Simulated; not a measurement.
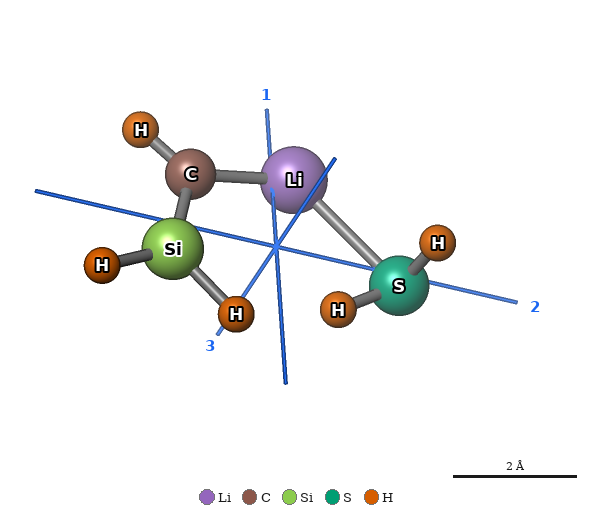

The three principal axes of inertia are drawn and numbered. Distant atoms are faded towards the background colour. The geometry was computed by an optimisation with PBE0-D4/def2-TZVP. No frequency run is at hand to confirm it as a minimum. Masses are those of the most abundant isotopes; constants are for the rigid equilibrium geometry.

Q: Which line is the a axis (least moment of inertia), which b and which c?

A: a is line 2, b is line 1, c is line 3; the moments are 51.1, 301, 349 u Å².

Q: What kind of rotor is it, and what are its rotational constants in GHz?

A: An asymmetric top (C1): A = 9.89, B = 1.68, C = 1.45 GHz. Ray's parameter κ is −0.95, close to the prolate limit.

Cost: the PBE0-D4/def2-TZVP run behind this (9 atoms in its input) took 38 s (wall time) on 2 threads of Intel Xeon 6975P-C. The host was shared, so the time is rough. The program was a development build.
